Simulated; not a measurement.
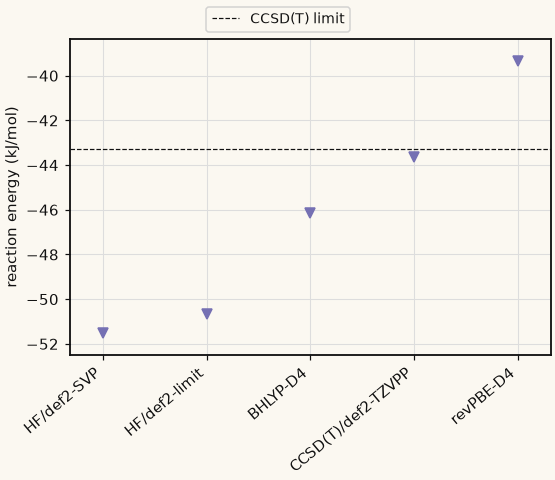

Electronic reaction energy of C₂H₈ClPSi (C[Si](C)(P)Cl) + H₂S (S) → C₂H₇ClSSi (C[Si](C)(S)Cl) + PH₃ (P) (SMILES in brackets) at several levels (functionals in def2-TZVPP unless a basis is named), isolated molecules at PBE0-D4 triple-zeta geometries, minima by their frequencies, no zero-point or thermal terms. The line is frozen-core CCSD(T) at the basis limit (MP2 extrapolated from triple and quadruple zeta, plus CCSD(T) less MP2 in a smaller set). The distance of HF/def2-SVP and CCSD(T)/def2-TZVPP to the limit includes basis error.

What range do the values span, the line included?

Answer. From −51.5 kJ/mol (HF/def2-SVP) to −39.3 kJ/mol (revPBE-D4).

Give the values.

Answer.
```tsv
level	kJ/mol	less CCSD(T) limit
HF/def2-SVP	−51.5	−8.3
HF/def2-limit	−50.7	−7.4
BHLYP-D4	−46.1	−2.9
CCSD(T)/def2-TZVPP	−43.7	−0.4
revPBE-D4	−39.3	3.9
CCSD(T) limit	−43.3	0.0
```
